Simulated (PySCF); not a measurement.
C2F4K, charge +1, SMILES `[K+].FC(F)=C(F)F`.

Level of theory: PBE0/def2-SVPD (PySCF), at a geometry from GFN2-xTB. GFN2-xTB bond lengths at metals and heavier atoms can be off by up to 0.1 Å and shapes distorted, which carries into these values.

Coordinates in Å:

```
K1      -3.0709   -0.0001    0.0000
F2       0.1012   -1.3305    0.0000
C3       1.2659   -0.6644    0.0000
F4       2.2971   -1.4595    0.0000
C5       1.2656    0.6645    0.0000
F6       0.1005    1.3300    0.0000
F7       2.2964    1.4601    0.0000
```

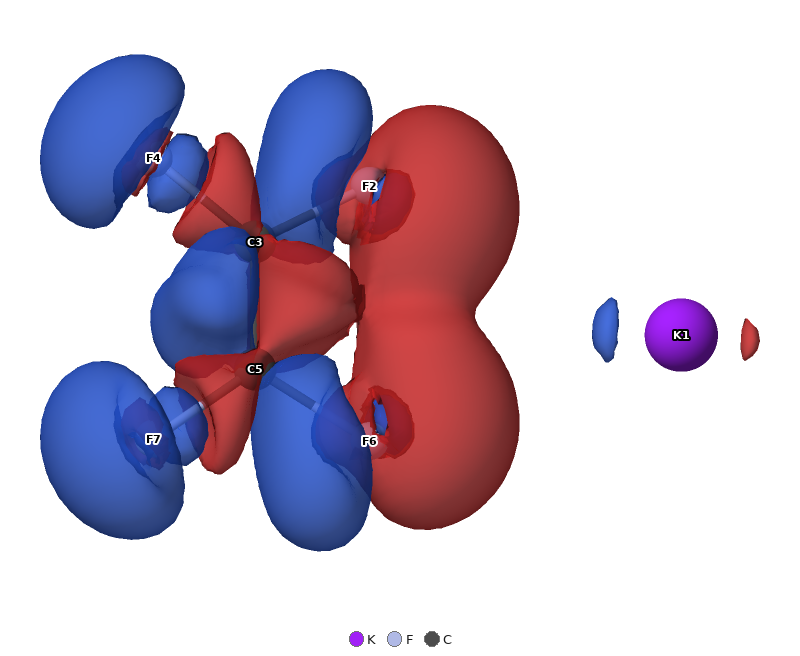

Density of the complex less the densities of the two fragments at the same geometry, ±0.003 e/Å³ (red: gain, blue: loss). Fragment A: K(+1) (atom 1); fragment B: C2F4.

> How is the density rearranged on binding?

Hirshfeld charges show 0.011 e passing from B to A. By Hirshfeld charges, electrons gather most on F2 and F6 alike (−0.025 e) and leave F4 and F7 alike most (+0.024 e); 0.13 e is displaced in all.

> What is the interaction energy, and which contacts carry it?

The counterpoise-corrected interaction energy of the frozen fragments is −5.3 kcal/mol without dispersion correction and −6.4 kcal/mol with D3(BJ). D3 uses neutral-atom coefficients and tends to overbind metal cations. The pair geometry is semi-empirical, not a minimum at this level. Contacts: K1···F2, 3.44 Å, ρ = 0.002 a.u.; K1···F6, 3.44 Å, ρ = 0.002 a.u. The pose is a local one from a semi-empirical search, not shown to be the most stable.

Timing: the PySCF run behind this (7 atoms in its input) took 34 s (wall time) on one thread of Arm Neoverse V2. The host was shared, so the time is rough.
